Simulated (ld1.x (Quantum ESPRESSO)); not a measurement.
```json
{
  "Element": "einsteinium (Es)",
  "Generator": "ld1.x (Quantum ESPRESSO) 7.5",
  "Type": "ultrasoft",
  "Functional": "BP86",
  "Relativity": "scalar-relativistic",
  "Frozen core": "[Rn] 5f10",
  "Valence charge": "3",
  "Reference configuration": "6d1 7s1 7p1",
  "Partial waves": "7s (bound): rcut 2.45, rcutus 3.35 bohr; 7s channel at 2.8 Ry: rcut 2.45, rcutus 3.35 bohr; 7p (bound): rcut 3.65, rcutus 4.70 bohr; 7p channel at 0.3 Ry: rcut 3.65, rcutus 4.70 bohr; 6d (bound): rcut 3.15, rcutus 4.20 bohr; 6d channel at 0.75 Ry: rcut 3.15, rcutus 4.20 bohr",
  "Local potential": "all-electron potential smoothed inside 3.85 bohr (lloc = -1)",
  "Core correction": "Bessel-smoothed model core inside 3.00 bohr",
  "Augmentation charge": "PSQ, inside the norm-conserving radii"
}
```

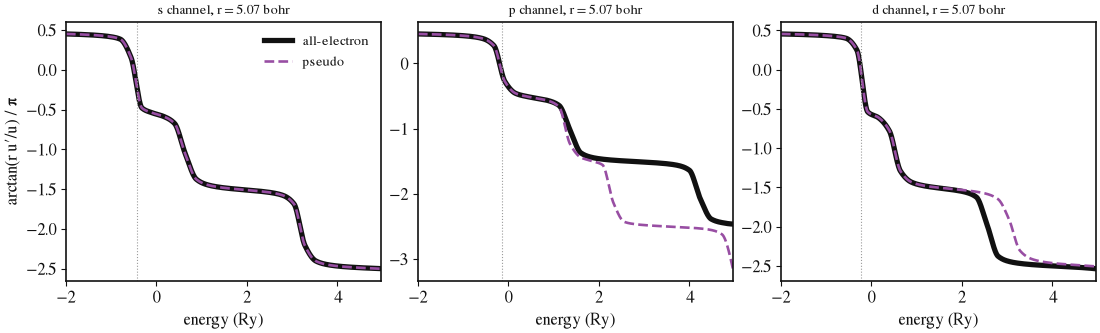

Unwrapped phase arctan(r u′/u) in units of π against energy, all-electron (solid) and pseudo (dashed); the pseudo phase is matched to the all-electron one at the reference energy. Here u = r R(r). A near-vertical step is a level narrower than the spacing of the points behind the curves. The dotted line marks the reference energy of the channel.

Over which energies does the pseudo-atom scatter like the all-electron atom (phases within 0.05 rad)?

s: over the whole range drawn; p: up to about 1.1 Ry; d: up to about 2.0 Ry.

Which channel departs first above its reference energy?

The p channel: its phase error passes 0.05 rad 1.2 Ry above its reference energy, against 2.2 Ry for d.

What does the plot say about ghosts?

Going away from the reference energies, the phases part by more than π/2 in: p at about 2.3 Ry (above its reference energy, pseudo phase lower); d at about 2.6 Ry (above its reference energy, pseudo phase higher). Such a step is either a state that only one of the two atoms has or an ordinary level shifted in energy. The separate test gives: no ghost state below the valence levels in the s, p, d, f channels.

The run behind this took 1.2 s on one thread (processor not recorded).
